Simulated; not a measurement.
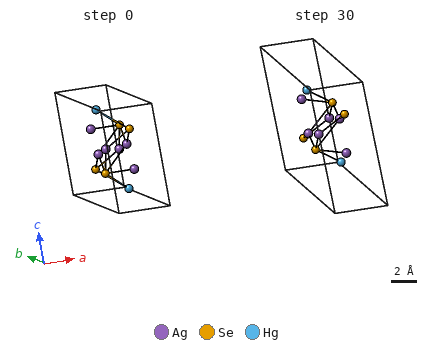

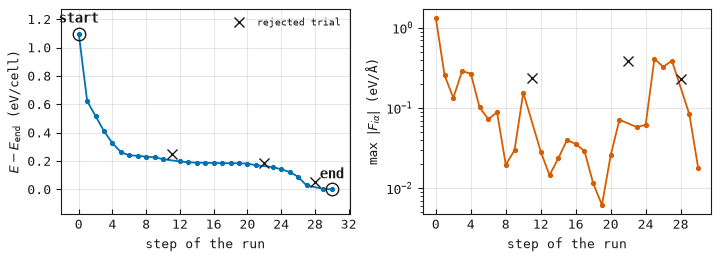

First and last geometry of a relaxation of solid Ag$_{3}$HgSe$_{2}$ (a generated structure, set up in C2/m), with the history of the run. The picture is a ball-and-stick view of the cell of the calculation, seen slightly off an axis.

The start is a swapped structure.

Theory: DFT, PAW plane waves, r2SCAN.

The input:
```yaml
crystal:
  lattice:
    - [0.0, 4.23351, 0.0]
    - [7.999192, -2.116755, 0.0]
    - [3.448625, 0.0, -7.774933]
  atoms:
    - { symbol: Ag, position: [0.0568, 0.1136, 0.601] }
    - { symbol: Ag, position: [0.9432, 0.8864, 0.399] }
    - { symbol: Se, position: [0.5192, 0.0384, 0.7801] }
    - { symbol: Se, position: [0.4808, 0.9616, 0.2199] }
    - { symbol: Ag, position: [0.5922, 0.1844, 0.3559] }
    - { symbol: Ag, position: [0.4078, 0.8156, 0.6441] }
    - { symbol: Ag, position: [0.6891, 0.3782, 0.5587] }
    - { symbol: Ag, position: [0.3109, 0.6218, 0.4413] }
    - { symbol: Se, position: [0.1993, 0.3986, 0.3029] }
    - { symbol: Se, position: [0.8007, 0.6014, 0.6971] }
    - { symbol: Hg, position: [0.1358, 0.2716, 0.9531] }
    - { symbol: Hg, position: [0.8642, 0.7284, 0.0469] }
  symmetry: { tolerance: 0.0003 }
kpoints:
  mp_grid: { grid: [5, 5, 3], shift: [0, 0, 0] }
magnetization:
  spin_polarized: false
scf:
  occupations: { method: fermi_dirac, width: 0.1353 }
  lower_state_search: "off"
hamiltonian:
  pseudopotentials: { kind: paw }
  xc: r2scan
basis:
  ecutwfc: 500
  fft_grid_basis: typed
relax:
  max_steps: 60
  cell: { p_target: 0.0 }
output:
  forces: true
  stress: true
  eigenvalues: true
  populations: true
  elf: true
  write_potential: true
  volumetric_format: npy
  dos:
    e_range: [-12, 8]
    de: 0.05
    projected: { site_lists: { Ag: [Ag], Hg: [Hg], Se: [Se] } }
  bader: false
checkpoint:
  read: saved_state
```

Command:
```bash
dft run input.yaml --threads 2 --pin off --max-ram 2560MiB --backend cpu --events-out ev --progress --plain --runs-dir out
```

> What do the curves and the structures tell?

The run was cut off at its time limit before the relaxation converged, so the last structure is only a point on the way. After 27 accepted moves (30 points after the start) the energy has fallen by 1.098 eV per cell of the calculation. Largest force component: 1.3 eV/Å at the start, 0.018 eV/Å at the end. Pressure: 6.75 GPa at the start and −0.02 GPa at the end. The line search rejected the trial steps at points 11, 22, 28 of the run. The largest moves relative to the cell, 1.51 Å, are those of Se3 and Se4. Se4 goes roughly along [1 3 −1]. By element the largest moves are Se 1.51 Å, Ag 0.81 Å, Hg 0.78 Å. Cell: a 4.234 → 4.371 Å (+3.2 %), b 8.275 → 8.693 Å (+5.1 %), c 8.505 → 10.605 Å (+24.7 %), α 66.9° → 46.4°, γ 104.8° → 104.6°. Volume +3.9 %. Some distances before and after: Se10–Hg12 3.512 → 6.172 Å, Hg11–Hg12 4.087 → 2.706 Å, Se3–Hg11 3.514 → 4.564 Å, Ag7–Ag8 2.774 → 3.756 Å. New bonds form: Hg11–Hg12 (4.09 → 2.71 Å). Bond angles that change, for instance: Ag2–Se10–Ag7 92.9° → 122.1°, Se4–Ag8–Se9 113.2° → 140.5°, Se9–Ag8–Se10 120.2° → 99.2°. The space group stays C2/m (No. 12). Cost: 71 min on 2 threads of Arm Neoverse N1, with other jobs on the host, peak memory 1.8 GiB.

```csv
step,"E − E(0), meV/atom","largest force component, eV/Å","pressure, GPa","volume, Å³/atom",note
0,0.00,1.3223,6.75,21.941,
1,-39.66,0.2559,-1.86,24.008,
2,-48.45,0.1341,-0.53,23.526,
3,-57.34,0.2879,0.92,22.901,
4,-64.36,0.2687,1.79,22.357,
5,-69.61,0.1024,0.37,22.881,
6,-71.55,0.0726,-0.14,23.022,
7,-71.67,0.0888,-0.19,23.005,
8,-72.36,0.0196,0.05,22.880,
9,-72.58,0.0299,0.05,22.889,
10,-73.74,0.1559,0.22,22.848,
11,-70.82,0.2390,0.39,22.928,rejected
12,-75.09,0.0286,-0.01,22.967,
13,-75.53,0.0146,-0.02,23.061,
14,-75.82,0.0235,0.06,23.185,
15,-75.87,0.0400,-0.16,23.367,
16,-75.98,0.0357,0.06,23.326,
17,-76.06,0.0291,0.03,23.337,
18,-76.12,0.0115,0.03,23.325,
19,-76.15,0.0062,0.02,23.331,
21,-77.29,0.0715,-0.16,23.504,
22,-76.25,0.3913,0.00,23.460,rejected
23,-78.36,0.0579,0.08,23.347,
24,-79.73,0.0619,0.07,23.284,
25,-81.25,0.4117,0.32,23.027,
26,-84.05,0.3263,0.26,22.872,
27,-89.17,0.3892,0.71,22.545,
28,-87.33,0.2327,-1.21,23.157,rejected
29,-91.18,0.0834,-0.06,22.812,
30,-91.51,0.0181,-0.02,22.797,
```
